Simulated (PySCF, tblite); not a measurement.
# C6H12GeOSi: geometry, infrared bands and NMR shifts

Wanted: the infrared bands and NMR shifts of C6H12GeOSi (`O=C1CC(/C([SiH3])=[CH]\[GeH3])C1`), by calculation.

Programs: tblite 0.8.0 and PySCF 2.14.0, with density-fitted response routines of our own. Each step states its level of theory. These are calculated values for one molecule in the gas phase, unless marked as measured. Atoms are numbered from 0 throughout.

## Step 1: The molecule as given

21 atoms, charge 0, multiplicity 1; geometry from: force field or distance geometry start.

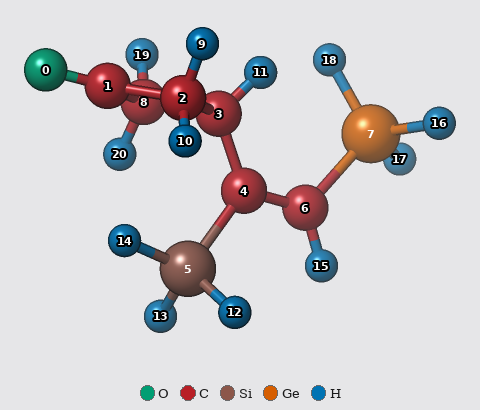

As it starts; oxygen teal, carbon red, silicon brown, germanium orange, hydrogen blue, atoms numbered.

## Step 2: Relaxing the molecule with GFN2-xTB

The job: settings as JSON, then the geometry in Å.

```
{"job": {"kind": "relax", "xc": "GFN2-xTB", "basis": "xTB"}, "charge": 0, "multiplicity": 1}
O     -2.814200     2.482900    -0.104300
C     -1.846100     1.804900     0.095900
C     -1.312100     0.857700     1.149100
C     -0.042600     0.626400     0.385700
C      0.141700    -0.725800    -0.179100
Si    -1.306000    -1.625300    -0.882500
C      1.322900    -1.334900    -0.243500
Ge     2.948300    -0.552600     0.436900
C     -0.583700     1.560700    -0.656800
H     -1.139300     1.443100     2.099900
H     -1.950900    -0.000600     1.371200
H      0.828600     0.982000     0.933500
H     -1.448200    -2.892000    -0.149300
H     -1.137400    -1.892000    -2.320500
H     -2.535000    -0.847700    -0.671600
H      1.399800    -2.338900    -0.671900
H      3.288500    -1.156200     1.821700
H      4.137500    -0.861900    -0.518900
H      2.827100     0.982200     0.508900
H      0.044800     2.471700    -0.801500
H     -0.832700     1.033200    -1.603400
```

Launch:

```
$ OMP_NUM_THREADS=1 python probes_run.py task.json out
```

The driver reads the jobs from task.json and runs them one after another.

Standard output:

```text
step      E/eV     max force
  0    -723.82544    3.151
  1    -724.05059    0.668
  2    -724.11834    0.615
  3    -724.18207    0.500
  4    -724.20821    0.778
  5    -724.23557    0.557
  6    -724.25391    0.327
  7    -724.26448    0.256
  8    -724.27339    0.188
  9    -724.28019    0.215
 10    -724.28547    0.186
 11    -724.29153    0.161
 12    -724.29876    0.165
 13    -724.30563    0.164
 14    -724.31029    0.141
 15    -724.31288    0.088
 16    -724.31439    0.081
 17    -724.31572    0.072
 18    -724.31731    0.088
 19    -724.31907    0.113
 20    -724.32072    0.110
 21    -724.32209    0.085
 22    -724.32329    0.076
 23    -724.32445    0.078
 24    -724.32556    0.069
 25    -724.32655    0.068
 26    -724.32745    0.065
 27    -724.32833    0.057
 28    -724.32926    0.070
 29    -724.33029    0.087
 30    -724.33141    0.104
 31    -724.33259    0.084
 32    -724.33365    0.074
 33    -724.33446    0.055
 34    -724.33505    0.057
 35    -724.33552    0.049
 36    -724.33593    0.052
 37    -724.33635    0.049
 38    -724.33678    0.047
 39    -724.33720    0.040
 40    -724.33757    0.041
 41    -724.33789    0.035
 42    -724.33819    0.045
 43    -724.33847    0.044
 44    -724.33875    0.040
 45    -724.33904    0.041
 46    -724.33933    0.040
 47    -724.33959    0.043
 48    -724.33982    0.037
 49    -724.34006    0.041
 50    -724.34039    0.048
 51    -724.34084    0.067
 52    -724.34135    0.063
 53    -724.34186    0.061
 54    -724.34243    0.065
 55    -724.34327    0.083
 56    -724.34453    0.126
 57    -724.34594    0.120
 58    -724.34699    0.067
 59    -724.34761    0.059
 60    -724.34811    0.061
 61    -724.34877    0.089
 62    -724.34948    0.072
 63    -724.35002    0.045
 64    -724.35035    0.043
 65    -724.35063    0.053
 66    -724.35098    0.061
 67    -724.35156    0.038
 68    -724.35193    0.045
 69    -724.35225    0.039
 70    -724.35250    0.029
 71    -724.35280    0.035
 72    -724.35320    0.057
 73    -724.35377    0.062
 74    -724.35436    0.049
 75    -724.35480    0.035
 76    -724.35512    0.039
 77    -724.35549    0.060
 78    -724.35611    0.072
 79    -724.35694    0.077
 80    -724.35772    0.072
 81    -724.35814    0.054
 82    -724.35846    0.087
 83    -724.35896    0.057
 84    -724.35991    0.048
 85    -724.36065    0.055
 86    -724.36127    0.054
 87    -724.36163    0.044
 88    -724.36190    0.027
 89    -724.36220    0.030
 90    -724.36255    0.048
 91    -724.36287    0.047
 92    -724.36328    0.055
 93    -724.36371    0.052
 94    -724.36400    0.040
 95    -724.36433    0.038
 96    -724.36466    0.045
 97    -724.36498    0.039
 98    -724.36530    0.045
 99    -724.36564    0.049
100    -724.36605    0.047
101    -724.36654    0.064
102    -724.36691    0.060
103    -724.36742    0.062
104    -724.36783    0.056
105    -724.36870    0.069
106    -724.36937    0.104
107    -724.37057    0.123
108    -724.37150    0.096
109    -724.37219    0.069
110    -724.37254    0.107
111    -724.37285    0.041
112    -724.37322    0.051
113    -724.37354    0.067
114    -724.37374    0.044
115    -724.37392    0.038
116    -724.37404    0.025
117    -724.37411    0.021
118    -724.37418    0.020
119    -724.37426    0.029
120    -724.37438    0.034
121    -724.37454    0.029
122    -724.37470    0.022
123    -724.37484    0.024
124    -724.37496    0.024
125    -724.37510    0.031
126    -724.37528    0.027
127    -724.37544    0.022
128    -724.37557    0.021
129    -724.37567    0.020
130    -724.37576    0.019
131    -724.37584    0.016
132    -724.37592    0.017
133    -724.37600    0.019
134    -724.37607    0.021
135    -724.37613    0.015
136    -724.37616    0.009
```

The steps of the relaxation: (not every step is listed)

| step | energy from step 0 (eV) | largest force (eV/Å) |
| --- | --- | --- |
| 0 | 0.0000 | 3.1508 |
| 1 | -0.2252 | 0.6676 |
| 2 | -0.2929 | 0.6148 |
| 3 | -0.3566 | 0.4999 |
| 4 | -0.3828 | 0.7781 |
| 5 | -0.4101 | 0.5570 |
| 6 | -0.4285 | 0.3270 |
| 7 | -0.4390 | 0.2558 |
| 8 | -0.4479 | 0.1879 |
| 20 | -0.4953 | 0.1097 |
| 32 | -0.5082 | 0.0745 |
| 44 | -0.5133 | 0.0397 |
| 56 | -0.5191 | 0.1263 |
| 68 | -0.5265 | 0.0454 |
| 80 | -0.5323 | 0.0721 |
| 92 | -0.5378 | 0.0552 |
| 104 | -0.5424 | 0.0560 |
| 116 | -0.5486 | 0.0250 |
| 128 | -0.5501 | 0.0207 |
| 131 | -0.5504 | 0.0163 |
| 132 | -0.5505 | 0.0169 |
| 133 | -0.5506 | 0.0191 |
| 134 | -0.5506 | 0.0206 |
| 135 | -0.5507 | 0.0149 |
| 136 | -0.5507 | 0.0094 |

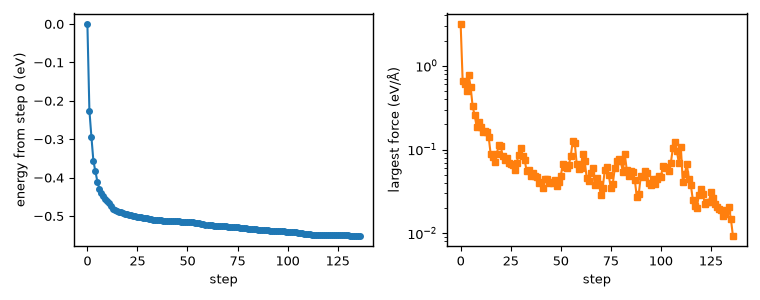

Energy and largest force along the relaxation.

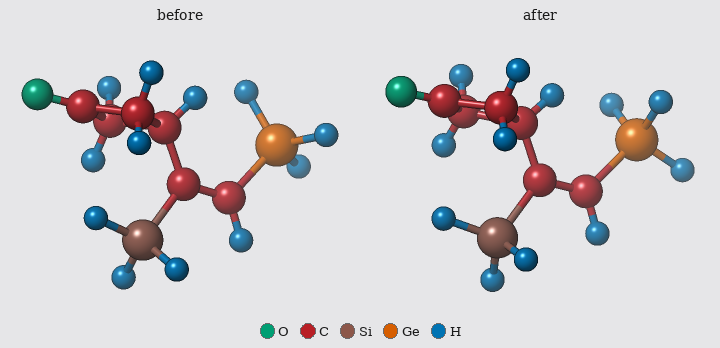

The geometry before (left) and after (right).

Close pairs (by a distance rule), those that changed most:

| bond | before (Å) | after (Å) | change (Å) |
| --- | --- | --- | --- |
| Ge7–H17 | 1.557 | 1.494 | -0.063 |
| C4–Si5 | 1.844 | 1.901 | +0.057 |
| Ge7–H16 | 1.548 | 1.499 | -0.050 |
| C3–C8 | 1.501 | 1.548 | +0.047 |
| C2–C3 | 1.499 | 1.546 | +0.047 |
| Ge7–H18 | 1.541 | 1.498 | -0.043 |
| C2–H9 | 1.130 | 1.089 | -0.041 |
| C8–H19 | 1.116 | 1.089 | -0.027 |

The next job starts from the end point, and lists it.

## Step 3: Harmonic vibrations with GFN2-xTB

The job: settings as JSON, then the geometry in Å.

```
{"job": {"kind": "ir", "xc": "GFN2-xTB", "basis": "xTB"}, "charge": 0, "multiplicity": 1}
O     -2.966494     2.264722     0.188571
C     -1.903512     1.722318     0.264949
C     -1.273221     0.787050     1.272814
C     -0.055134     0.641117     0.331209
C      0.138947    -0.712009    -0.267978
Si    -1.351744    -1.635211    -1.001971
C      1.345547    -1.280017    -0.291751
Ge     3.010817    -0.556674     0.420409
C     -0.682207     1.683539    -0.626158
H     -1.058209     1.267716     2.226231
H     -1.837538    -0.123807     1.466278
H      0.884257     0.981026     0.780908
H     -1.691874    -2.736853    -0.096308
H     -0.958144    -2.165456    -2.308584
H     -2.501452    -0.742418    -1.145995
H      1.439095    -2.256992    -0.751991
H      2.956730    -0.324203     1.899784
H      4.120064    -1.522474     0.158980
H      3.398408     0.749197    -0.202921
H     -0.152480     2.633723    -0.673834
H     -0.870778     1.342648    -1.643113
```

Standard output:

```text
mode    cm-1     km/mol
  1      15.9      1.35
  2      37.9      6.45
  3      80.1      0.57
  4     110.9      0.47
  5     117.1      0.01
  6     143.0      0.03
  7     177.6      0.47
  8     217.6      0.09
  9     261.1      1.14
 10     397.5     14.74
 11     407.1      1.02
 12     427.6      7.89
 13     483.9     29.40
 14     486.2      2.16
 15     528.7    151.68
 16     559.2    101.70
 17     599.3     26.59
 18     616.2     39.23
 19     664.3     48.26
 20     687.5      0.73
 21     740.0     10.74
 22     775.4    906.46
 23     782.9    240.05
 24     794.4    144.44
 25     804.2     42.35
 26     815.1     15.26
 27     867.4    104.51
 28     871.1    120.21
 29     908.8      6.74
 30     937.5      2.17
 31     969.3      0.43
 32    1024.2      9.19
 33    1044.5     13.61
 34    1077.1     90.07
 35    1079.7     16.58
 36    1157.7     17.06
 37    1192.0      0.13
 38    1209.3     11.73
 39    1213.9      2.16
 40    1276.2      1.95
 41    1303.2      5.64
 42    1408.8     35.82
 43    1418.6      1.95
 44    1618.4      9.25
 45    1857.1    537.59
 46    1967.9    186.24
 47    2041.1    444.02
 48    2071.9    431.33
 49    2242.4    290.39
 50    2260.9    290.16
 51    2271.6    273.77
 52    2907.8     59.32
 53    2995.7      0.30
 54    2998.0     24.22
 55    3005.4      1.86
 56    3007.2     17.20
 57    3008.5     47.03
```

The strongest bands and the atoms that carry them (share of the mass-weighted mode):

| cm⁻¹ | km/mol | atoms |
| --- | --- | --- |
| 775 | 906.5 | H17 21 %, H16 20 %, H18 19 %, H13 14 % |
| 783 | 240.1 | H13 41 %, H12 38 % |
| 1857 | 537.6 | C1 65 %, O0 34 % |
| 2041 | 444.0 | H18 50 %, H16 48 % |
| 2072 | 431.3 | H17 80 %, H18 10 % |
| 2242 | 290.4 | H12 97 % |
| 2261 | 290.2 | H13 97 % |
| 2272 | 273.8 | H14 97 % |

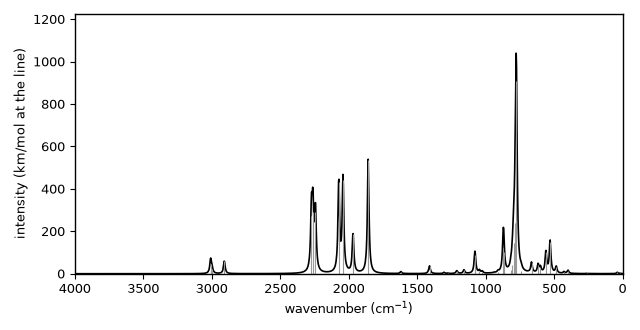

The infrared spectrum from these modes, unscaled. Lines are broadened to a width of 14 cm⁻¹ (Lorentzian).

## Step 4: NMR shieldings: PBE0/pcSseg-1

Settings changed since step 3:

```diff
@@ -1,2 +1,2 @@
-{"job": {"kind": "ir", "xc": "GFN2-xTB", "basis": "xTB"}, "charge": 0, "multiplicity": 1}
+{"job": {"kind": "nmr", "xc": "PBE0", "basis": "pcSseg-1"}, "charge": 0, "multiplicity": 1}
 O     -2.966494     2.264722     0.188571
```

Level: GIAO PBE0/pcSseg-1 NMR shielding, non-relativistic, gas phase.

Standard output:

```text
coarse grid: 79752 points
cycle   1  E = -2676.3272340813  dE =  5.262e-01  |g| = 1.135e+00  |ddm| = 4.356e+00
cycle   2  E = -2675.9600058449  dE =  3.672e-01  |g| = 1.763e+00  |ddm| = 2.278e+00
cycle   3  E = -2676.4569723004  dE = -4.970e-01  |g| = 4.209e-01  |ddm| = 1.836e+00
cycle   4  E = -2676.4882618354  dE = -3.129e-02  |g| = 8.385e-02  |ddm| = 3.384e-01
cycle   5  E = -2676.4891636322  dE = -9.018e-04  |g| = 2.904e-02  |ddm| = 9.215e-02
cycle   6  E = -2676.4893583336  dE = -1.947e-04  |g| = 9.743e-03  |ddm| = 3.479e-02
cycle   7  E = -2676.4893792465  dE = -2.091e-05  |g| = 2.531e-03  |ddm| = 8.699e-03
cycle   8  E = -2676.4893806939  dE = -1.447e-06  |g| = 7.122e-04  |ddm| = 3.235e-03
final grid: 167888 points
cycle   9  E = -2676.4894616000  dE =  1.403e-07  |g| = 1.321e-03  |ddm| = 3.504e-03
cycle  10  E = -2676.4894605259  dE =  1.074e-06  |g| = 2.671e-03  |ddm| = 3.132e-03
cycle  11  E = -2676.4894619669  dE = -1.441e-06  |g| = 2.247e-04  |ddm| = 2.076e-03
cycle  12  E = -2676.4894619784  dE = -1.152e-08  |g| = 1.617e-05  |ddm| = 2.341e-04
cycle  13  E = -2676.4894619784  dE = -6.048e-11  |g| = 7.888e-06  |ddm| = 2.772e-05
converged SCF energy = -2676.4894619784

GIAO shielding tensors (ppm)
atom      isotropic    diamagn.    paramagn.     s11        s22        s33       span
  0 O     -355.131     394.117    -749.247   -930.244   -434.618    299.470   1229.714
  1 C      -25.482     256.811    -282.293   -115.053    -64.182    102.790    217.842
  2 C      133.174     254.327    -121.153     99.699    144.061    155.762     56.063
  3 C      150.786     247.210     -96.424    132.029    142.522    177.807     45.778
  4 C       17.923     260.420    -242.497   -100.475      2.164    152.080    252.554
  5 Si     434.805     881.733    -446.928    405.641    435.857    462.916     57.276
  6 C       46.067     257.833    -211.766    -62.167     49.043    151.326    213.494
  7 Ge    1610.507    2755.298   -1144.791   1558.213   1575.714   1697.594    139.381
  8 C      131.451     253.989    -122.538     95.082    143.335    155.934     60.852
  9 H       28.230      30.364      -2.134     24.335     27.191     33.163      8.829
 10 H       28.853      31.628      -2.775     25.377     28.196     32.986      7.609
 11 H       28.631      35.089      -6.458     23.590     28.937     33.365      9.776
 12 H       27.464      29.535      -2.070     24.464     25.358     32.571      8.107
 13 H       27.625      29.651      -2.026     24.216     26.066     32.594      8.378
 14 H       27.571      30.076      -2.506     23.156     28.232     31.324      8.167
 15 H       25.329      32.996      -7.667     21.736     24.301     29.952      8.216
 16 H       27.683      29.381      -1.699     20.850     23.471     38.727     17.877
 17 H       28.078      28.610      -0.531     21.410     22.745     40.080     18.669
 18 H       27.709      29.449      -1.740     20.791     23.653     38.682     17.891
 19 H       28.155      30.510      -2.355     24.251     27.257     32.959      8.708
 20 H       28.911      31.626      -2.715     25.723     27.987     33.024      7.301
```

It took 92 s on 1 thread of Arm Neoverse V1, shared host; peak memory 1.2 GiB.

Shifts follow as δ = σ(reference) − σ, with reference shieldings (ppm) from runs at the same level and on the same kind of geometry: 1H TMS 31.72, 13C TMS 186.9, 29Si TMS 349.2, 17O H2O 336.1, 73Ge GeMe4 1331. The references are single molecules in the gas phase, so shifts against H2O, NH3, PH3, H3PO4 or CFCl3 are not on the usual liquid scales and can be off by tens of ppm. Atoms listed in one row are averaged.

| atoms | environment | σ (ppm) | δ (ppm) |
| --- | --- | --- | --- |
| C1 | ketone carbonyl carbon | -25.5 | 212.4 |
| C4 | fully substituted alkene carbon | 17.9 | 169.0 |
| C6 | alkene CH | 46.1 | 140.9 |
| C2, C8 | sp3 CH2 α to a carbonyl | 132.3 | 54.6 |
| C3 | allylic sp3 CH | 150.8 | 36.1 |
| H15 | hydrogen on an alkene CH | 25.33 | 6.39 |
| H12, H13, H14 | hydrogen on a silicon bonded to C | 27.55 | 4.16 |
| H16, H17, H18 | hydrogen on a germanium bonded to C | 27.82 | 3.89 |
| H9, H19 | hydrogen on an sp3 CH2 α to a carbonyl | 28.19 | 3.52 |
| H11 | hydrogen on an allylic sp3 CH | 28.63 | 3.09 |
| H10, H20 | hydrogen on an sp3 CH2 α to a carbonyl | 28.88 | 2.83 |
| O0 | ketone oxygen | -355.1 | 691.2 |
| Si5 | silicon bonded to C, 3 H | 434.8 | -85.6 |
| Ge7 | germanium bonded to C, 3 H | 1611 | -280 |

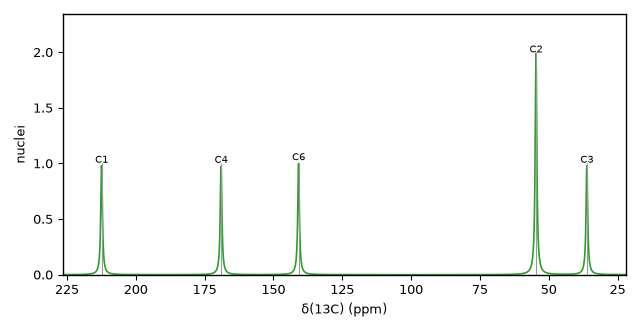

13C lines at the computed shifts, without couplings. Lines are broadened to a width of 0.71 ppm (Lorentzian).

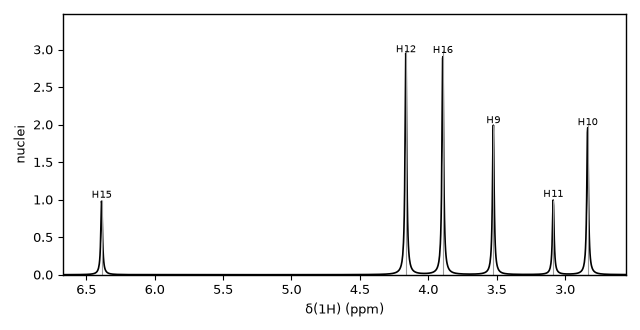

1H lines at the computed shifts, without couplings. Lines are broadened to a width of 0.01 ppm (Lorentzian).

Charges from the same density, by scheme (e):

| atoms | Mulliken | IAO | Hirshfeld | ESP fit |
| --- | --- | --- | --- | --- |
| O0 | -0.33 | -0.38 | -0.24 | -0.52 |
| C1 | 0.20 | 0.40 | 0.17 | 0.81 |
| C2, C8 | -0.14 | -0.34 | -0.08 | -0.74 |
| C3 | -0.38 | -0.11 | -0.03 | 0.58 |
| C4 | -0.29 | -0.23 | -0.08 | -0.30 |
| Si5 | 0.48 | 0.57 | 0.31 | 0.33 |
| C6 | -0.38 | -0.39 | -0.13 | -0.27 |
| Ge7 | 0.29 | 0.46 | 0.29 | 0.26 |

IAO charges:

O0 -0.38; C1 0.40; C2 -0.34; C3 -0.11; C4 -0.23; Si5 0.57; C6 -0.39; Ge7 0.46; C8 -0.34; H9 0.17; H10 0.16; H11 0.13; H12 -0.11; H13 -0.11; H14 -0.11; H15 0.14; H16 -0.09; H17 -0.08; H18 -0.09; H19 0.17; H20 0.16

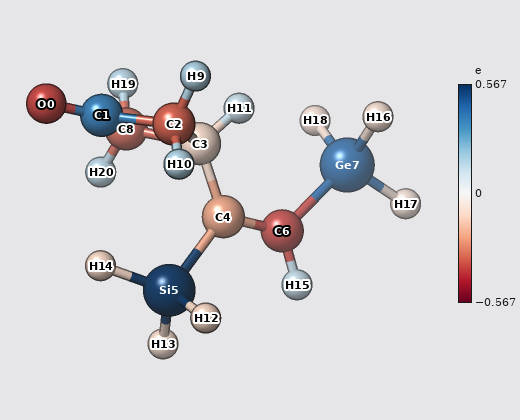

IAO charges, as colours on the atoms.

Mayer bond orders: O0–C1 2.06, C1–C2 0.97, C2–C3 1.00, C3–C4 0.96, C4–Si5 0.84, C4–C6 1.90, C6–Ge7 0.86, C3–C8 0.99, C8–C1 0.97.

Ring of atoms C1, C2, C3, C8: NICS(0) 8.7, NICS(1) -0.5, NICS(1)zz -1.0 ppm (means of both faces).

The fields below are evaluated on a grid from the run's orbitals.

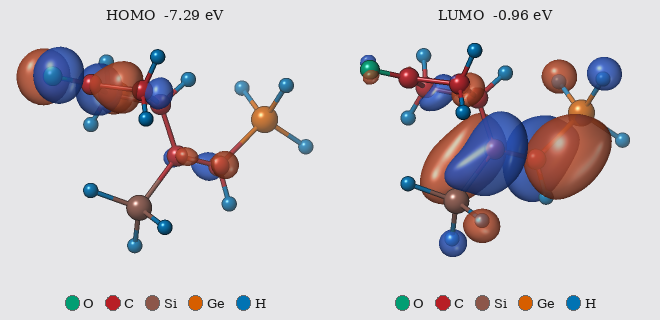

PBE0/pcSseg-1 orbitals near the gap, drawn at the value that encloses 70 % of each; the two colours are the two signs.

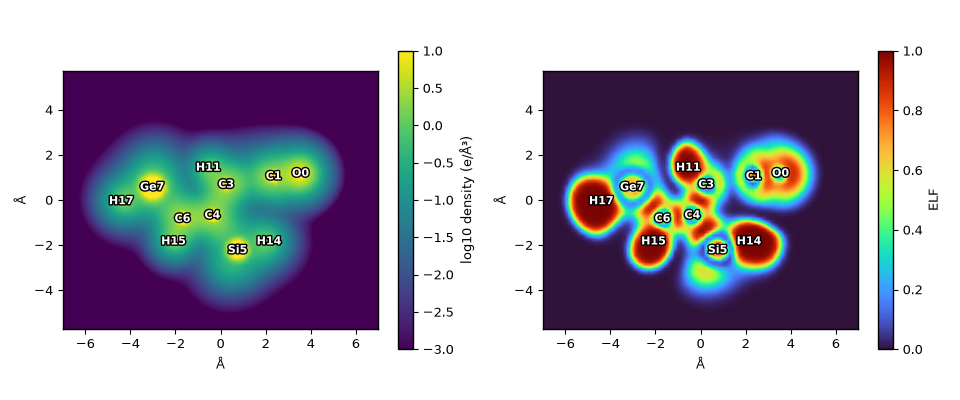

Density (left) and ELF (right) in a plane through or near 11 of the atoms.

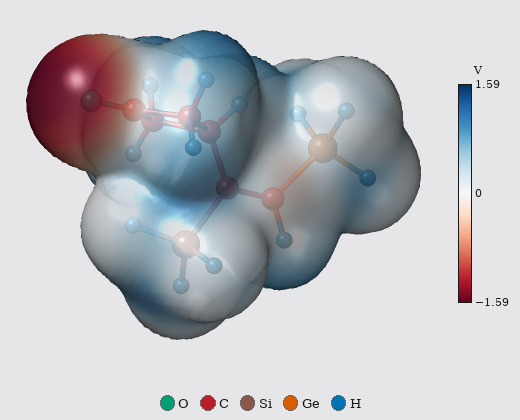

Electrostatic potential on the surface of density 0.002 e/bohr³; red is low, blue high. It runs from -1.59 V near O0 to 1.14 V near H19.

## Step 5: Outcome

| quantity | value |
| --- | --- |
| strongest single infrared mode (GFN2-xTB) | 775 cm⁻¹, 906 km/mol |
| zero-point energy (GFN2-xTB) | 92.8 kcal/mol |
| 13C shifts against TMS (PBE0/pcSseg-1, means over atoms taken as alike) | 212.4, 169.0, 140.9, 54.6, 36.1 ppm |
| 1H shifts against TMS (PBE0/pcSseg-1, means over atoms taken as alike) | 6.39, 4.16, 3.89, 3.52, 3.09, 2.83 ppm |
| 17O shifts against H2O (PBE0/pcSseg-1) | 691.2 ppm |
| 29Si shifts against TMS (PBE0/pcSseg-1) | -85.6 ppm |
| 73Ge shifts against GeMe4 (PBE0/pcSseg-1) | -280 ppm |
| surface potential, least and greatest | -1.59 V and 1.14 V |

What this shows: Relaxing lowered the energy by 0.551 eV in 136 steps; the close pair that moved most is Ge7–H17, from 1.557 to 1.494 Å. No mode is imaginary among the 57: a minimum at this level. The strongest single mode, at 775 cm⁻¹, is spread over several atoms, H17, H16, H18, H13 among them. GFN2-xTB is a fitted tight-binding method: band positions and strengths are rough. Its intensities can rank the bands wrongly. The most deshielded carbon is C1 (ketone carbonyl carbon), at 212.4 ppm: low-lying n→π* states of the double bond to the heteroatom give a large paramagnetic term (-282 ppm). The most deshielded hydrogen is H15 (hydrogen on an alkene CH), at 6.39 ppm: olefinic region. At PBE0/pcSseg-1: The largest span, 1230 ppm, is at O0, where the paramagnetic term is -749 ppm. At PBE0/pcSseg-1, counted by nearest atom on the grid, the HOMO lies on O0 51 %; C2, C8 about 11 % each, the LUMO on C4, C6 about 28 % each; H15 7 %. Spin-orbit coupling is left out, which matters for shieldings and couplings at and beside the heavy atoms.
